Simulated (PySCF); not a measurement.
Input file:

```
{"job": {"kind": "nmr", "xc": "PBE0", "basis": "pcSseg-1"}, "charge": 0, "multiplicity": 1}
C     -2.274289     1.603756    -0.746247
C     -1.541800     0.803875     0.003888
C     -0.743715    -0.354551    -0.527991
C     -1.193987    -1.653558     0.154298
C      0.701948    -0.111298    -0.242749
C      1.760833     0.009007    -1.073112
Si     3.079592     0.292391     0.258232
C      1.334600     0.070983     1.090473
O      0.850774     0.069012     2.195331
H     -2.348889     1.471662    -1.814189
H     -2.836397     2.421071    -0.326969
H     -1.474447     0.948193     1.073447
H     -0.890306    -0.437234    -1.611575
H     -2.252423    -1.822567    -0.030978
H     -0.629031    -2.500245    -0.231298
H     -1.033594    -1.584549     1.227217
H      1.724054    -0.058412    -2.149289
H      4.060466    -0.771771     0.448373
H      3.696810     1.613485     0.310841
```

Launched as:

```sh
OMP_NUM_THREADS=1 python probes_run.py task.json out
```

Geometry: GFN2-xTB.

All numbers below come from PBE0/pcSseg-1, SCF density, gas phase, non-relativistic in PySCF 2.14.0.

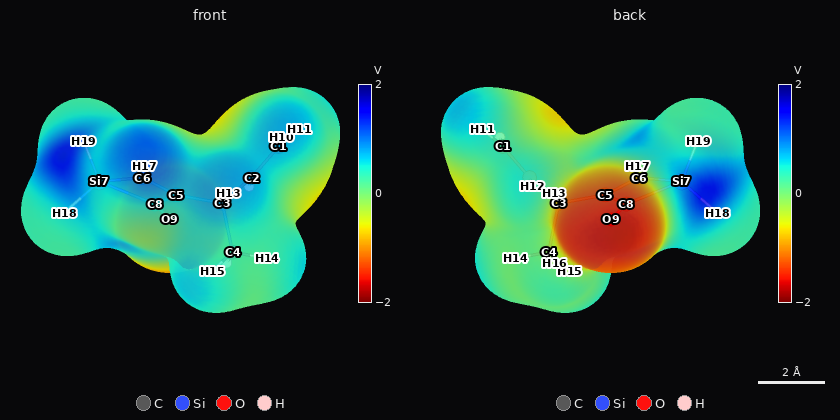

C7H10OSi (SMILES C=C[C@H](C)C1=C[SiH2]C1=O). The molecular electrostatic potential painted on the density surface at 0.002 e/bohr³, seen from the front and from behind; red is negative and blue positive.

### Describe the electrostatic potential map.

The most negative region (about −1.7 V) lies over O9, the most positive (about +1.5 V) over Si7. O9 is a likely acceptor of a hydrogen bond.

### What dipole moment does the calculation give?

Its dipole moment is 2.84 D.

Cost: the PBE0/pcSseg-1 NMR shielding run behind this (19 atoms in its input) took 91 s (wall time) on one thread of Arm Neoverse N1, with a peak memory of 0.9 GiB. The host was shared, so the time is rough.
